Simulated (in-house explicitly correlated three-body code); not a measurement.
Two electrons around a point charge Z = 31.818. Computed variationally in 260 exponentially correlated functions with an in-house code, non-relativistic, converged to about 10⁻⁸ of the energy. Wanted, and plotted below: the bound S and P states that converged, by term and principal number n, on a logarithmic scale of binding.

The ground state is bound by 13.24 keV. The n = 2 states drawn run, from the deepest, 2 ³S (3282 eV), 2 ³P (3250 eV), 2 ¹S (3246 eV), 2 ¹P (3223 eV). Exchange puts 2 ³S below 2 ¹S by 36.2 eV and 2 ³P below 2 ¹P by 27.3 eV. Quantum defects n − (Z − 1)/√(2 E(binding)): 2 ³S 0.016, 2 ³P 0.006, 2 ¹S 0.005, 2 ¹P −0.002.

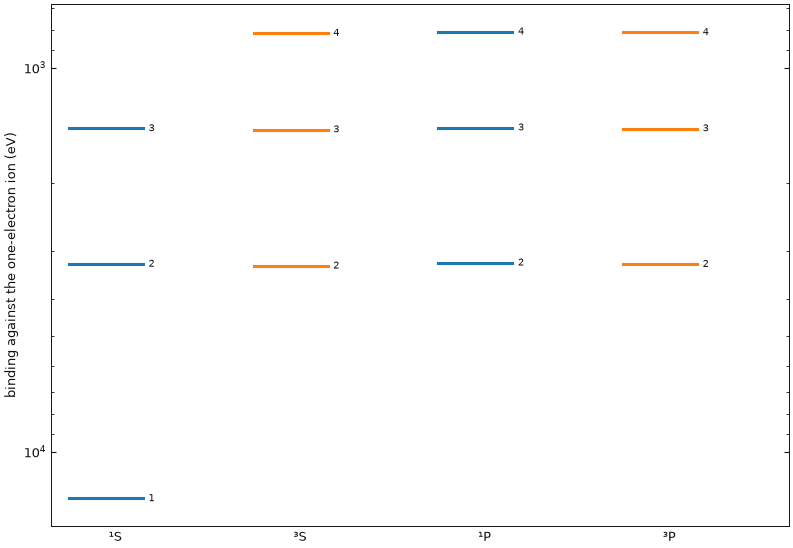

Cost: the calculation behind this took 73 s (wall time) on one thread of Arm Neoverse N1. The host was shared with other jobs.
